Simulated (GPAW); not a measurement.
# How bonding lowers the inner potential of YS

YS, cubic, space group Fm3̄m (No. 225); a = 5.525 Å. An unrelaxed 11.1 Å thick slab with its faces normal to [001] was run with PBE in GPAW. The curves are averages over planes parallel to the faces: above, the electron density less that of free spherical atoms; below, what this does to the electrostatic potential. Grey lines mark the atomic planes; the vacuum lies on both sides.

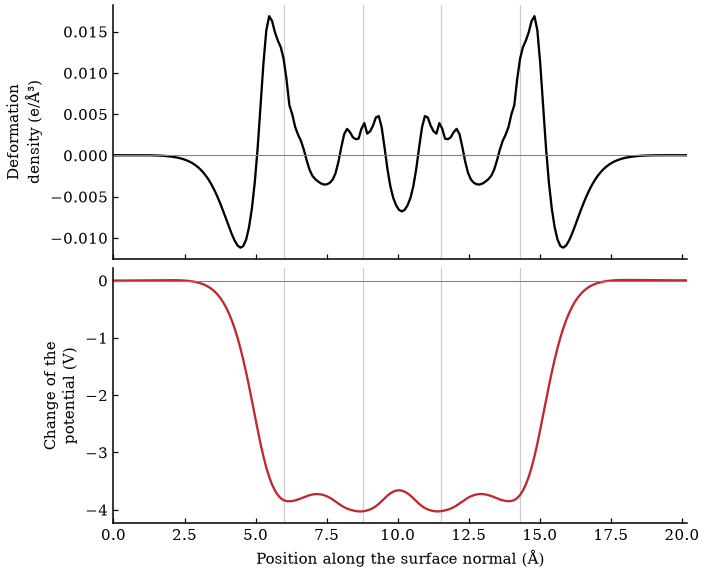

Averaged over the slab the potential changes by −3.70 V. Superposed free atoms alone have a mean inner potential of 19.61 V, so the slab comes to 15.91 V. The inner potential measures how far the electron clouds reach out, and bonding draws them in.

Values given without a source come from calculations.

Run times and hardware (GPAW, PBE, YS, cutoff 450 eV), all on 4 MPI ranks of Arm Neoverse V2, shared host:

| run | atoms | k-mesh | wall time |
| --- | --- | --- | --- |
| SCF and density | 2 | 6×6×6 | 4.4 s |
| slab of the crystal | – | 3×3×1 | 41 s |
